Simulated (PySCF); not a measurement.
Run report: CH8AlNS, excited-state calculation

The run: excited-state calculation of CH8AlNS, SMILES C[S][AlH2-][NH3+]. Method and program: TDA (TPSSh)/def2-SVP, RKS (PySCF 2.14.0).

The geometry comes from this level: GFN2-xTB.

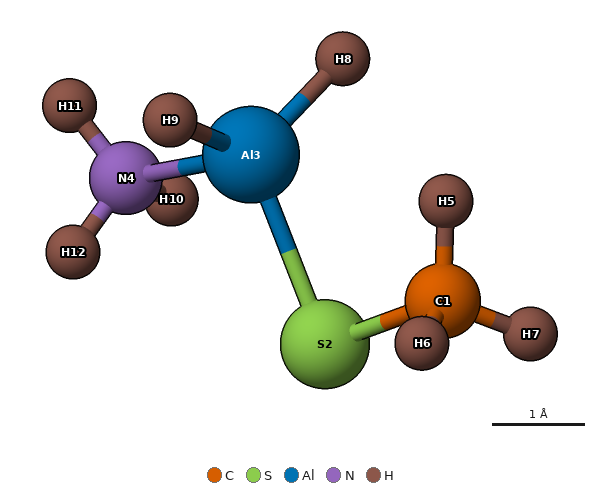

**Figure 1.** The structure as given in the input (ball-and-stick view, seen at an oblique angle; atoms are numbered from 1 in the order of the input). Sticks mark near contacts. Bond lengths as drawn: Al–H 1.55 Å, Al–N 2.05 Å, Al–S 2.22 Å, C–H 1.09 Å, C–S 1.83 Å and H–N 1.02 Å.

**The input (run.py)**
```python
from pyscf import gto, dft, tdscf

system = gto.M(
    atom='''
C   -1.790010   1.540280   0.011930
S   -0.268300   1.134760  -0.911830
Al   0.208220  -0.496940   0.515390
N    1.823380  -1.259310  -0.485350
H   -2.005770   0.763830   0.749510
H   -1.653740   2.495250   0.510700
H   -2.608120   1.609450  -0.698940
H   -0.834430  -1.644550   0.503850
H    0.813330  -0.045130   1.867320
H    1.514950  -1.611100  -1.392470
H    2.332610  -1.999180  -0.007650
H    2.467880  -0.487360  -0.662460
''',
    charge=0,
    spin=0,
    verbose=3,
    max_memory=1860,
    basis='def2-svp',
)

myscf = dft.RKS(system, xc='tpssh')
myscf.conv_tol = 1e-10
myscf.grids.level = 4
myscf.kernel()
if not myscf.converged:
    myscf = myscf.newton().run(myscf.mo_coeff, myscf.mo_occ)

e_final = myscf.e_tot
print('E(%s) = %.9f' % ('TPSSH', e_final))

td = myscf.TDA()
td.nstates = 2
td.kernel()
td.analyze()
roots = td.e * 27.211386
osc = td.oscillator_strength()
print('state   eV      nm      f')
for i, (w, f) in enumerate(zip(roots, osc), 1):
    print('%3d %9.4f %8.1f %9.5f' % (i, w, 1239.842 / w, f))
```

Run as:
```bash
OMP_NUM_THREADS=1 python run.py
```

**What the program printed**
```
converged SCF energy = -738.117224694626
E(TPSSH) = -738.117224695
Excitation energies (eV)
[4.37565197 5.7346391 ]

** Singlet excitation energies and oscillator strengths **
state   eV      nm      f
  1    4.3757    283.4   0.00160
  2    5.7346    216.2   0.00309
```

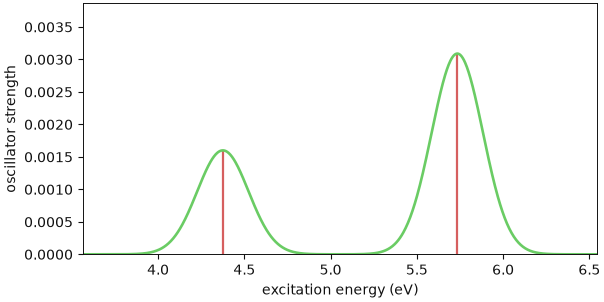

**Figure 2.** Computed excitations as sticks (degenerate states added up, dark ones marked on the axis), with a Gaussian envelope of 0.35 eV full width at half maximum, scaled to the tallest. Of the 2 states the lowest lies at 4.38 eV (f = 0.002); the strongest line is at 5.73 eV, or 216 nm (f = 0.003).

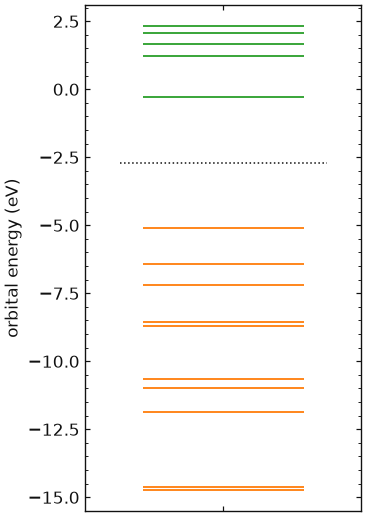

**Figure 3.** Orbital energies near the frontier; the dotted line parts filled from empty levels, and levels within 0.02 eV of each other stand side by side. Highest filled −5.10 eV, lowest empty −0.29 eV, 4.81 eV apart.

**Summary**

```json
{"quantity": "outcome", "value": "converged"}
{"quantity": "total energy", "value": "−738.117225 hartree"}
{"quantity": "basis functions", "value": "104"}
{"quantity": "HOMO", "value": "−5.10 eV"}
{"quantity": "LUMO", "value": "−0.29 eV"}
{"quantity": "dipole moment", "value": "5.00 D"}
{"quantity": "lowest excitation", "value": "4.38 eV"}
{"quantity": "hardware", "value": "1 thread of Arm Neoverse V1, 24 GiB of memory available, shared host"}
{"quantity": "wall time", "value": "8.1 min"}
{"quantity": "peak memory", "value": "0.97 GiB"}
```
